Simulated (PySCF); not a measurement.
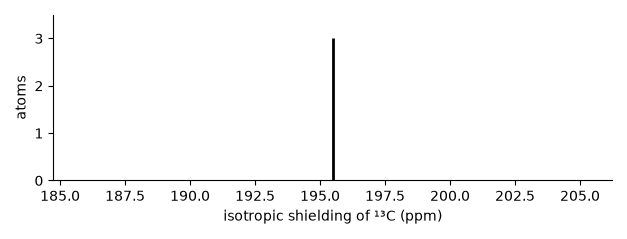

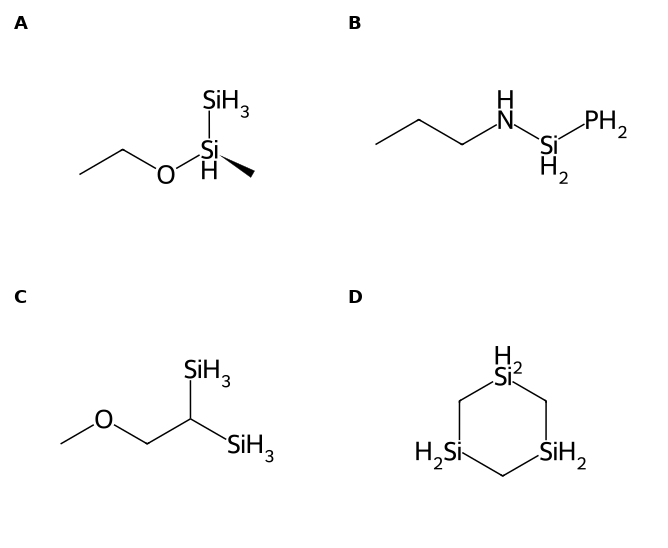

The sticks are computed shieldings of one of the molecules, for one fixed geometry (GFN2-xTB) with near-equal lines merged to their mean. Low shielding means a high chemical shift. Method: GIAO PBE0/pcSseg-1 NMR shielding, non-relativistic, gas phase (PySCF 2.14.0).

Match the spectrum to a structure.

Answer. D, `C1[SiH2]C[SiH2]C[SiH2]1`. Its 3 C atoms give lines at 195.5 (3 atoms) ppm.

The geometry is semi-empirical. Around Si such bond lengths and angles can be off by a tenth of an ångström or more and by several degrees, and values that hang on the shape move with them.

Timing: 4 timed runs behind this (PBE0/pcSseg-1 NMR shielding; inputs of 18 atoms) took 21 to 34 s of wall time each, on one thread (processor not recorded).
